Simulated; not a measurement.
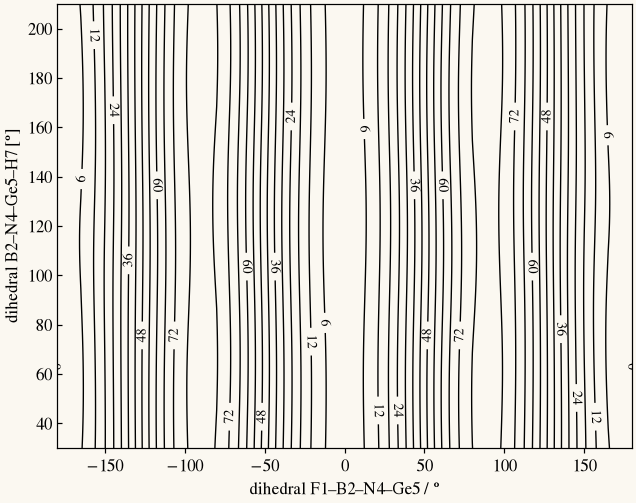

Energy landscape of BBrFGeH4N, SMILES FB(Br)[NH][GeH3]. First axis: dihedral F1–B2–N4–Ge5. Second axis: dihedral B2–N4–Ge5–H7. Nothing is relaxed (all other coordinates rigid). Grid: 12 × 13 points. Points are written as (first, second). All energies are given in kJ/mol relative to the lowest grid point. The calculation used an electronic-structure code, RKS PBE0-D4/def2-SVP.

The picture shows contour lines labelled in kJ/mol. Between grid points the surface is interpolated. 

Where are the wells?

The lowest grid point is at (−180°, 60°). Some other grid points that lie below all their computed neighbours, which need not make them true minima: (−180°, 180°) (0.07 kJ/mol higher); (0°, 120°) (2.1 kJ/mol higher). The energy also falls towards the edge at (0°, 30°) (2.7 kJ/mol above the lowest) and (0°, 210°) (2.7 kJ/mol above the lowest), where a further well may lie outside the range. The highest grid point, (90°, 180°), lies 81 kJ/mol above the lowest.

Each point was launched as `dft run input.yaml --threads 1 --pin off --max-ram 2560MiB --backend cpu --events-out ev --progress --plain --runs-dir out`. Time for the 156 points that were run: 24 min on 1 thread of Arm Neoverse V2, on a shared host.
